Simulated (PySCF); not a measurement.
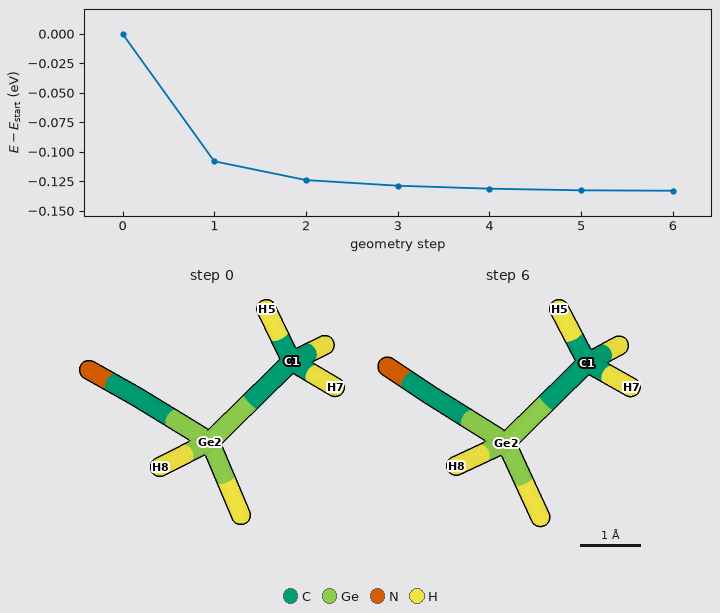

First and last geometry of a relaxation of C₂H₅GeN, with the history of the run. A stick model, seen at a tilt.

The start comes from GFN2-xTB. Its atoms were then displaced at random by about 0.01 Å.

Theory: PBE0-D3(BJ)/def2-SVP geometry optimisation, gas phase (PySCF). 

Read the history and describe the run.

Answer. It converged. The atom that moves furthest after the best rigid fit is an H atom (0.071 Å). Largest moves by element: H 0.071 Å, N 0.070 Å, C 0.025 Å, Ge 0.019 Å. Among the contacts that change: Ge–H 1.485 → 1.534 Å, C–Ge 1.902 → 1.933 Å, C–H 1.070 → 1.099 Å, Ge–H 1.507 → 1.534 Å. Bond angles that change, for instance: H–Ge–H 108.0° → 111.0°. Over 6 geometry steps the energy falls by 0.133 eV.

Timing: the PBE0-D3(BJ)/def2-SVP geometry optimisation behind this (9 atoms in its input) took 26 s on one thread of Arm Neoverse V1, with a peak memory of 0.41 GiB. The host was shared, so the time is rough.
